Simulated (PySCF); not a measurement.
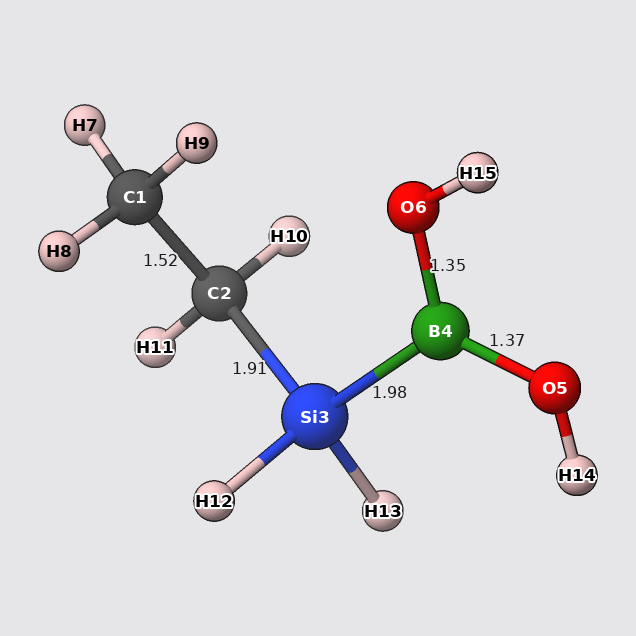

Bond lengths are marked in Å; every bond is drawn as one stick. The computed structure is the end point of a GFN2-xTB optimisation. No frequency run is at hand to confirm it as a minimum.

Assign a bond order to each marked bond.

Answer. C1–C2 single; C2–Si3 single; Si3–B4 single; B4–O5 single; B4–O6 single.

Write the SMILES.

Answer. CC[SiH2]B(O)O

Time and hardware: the TDDFT PBE0/def2-SVPD run behind this (15 atoms in its input) took 55 s of wall time on one thread of Arm Neoverse N1, with a peak memory of 0.8 GiB. The host was shared with other jobs.
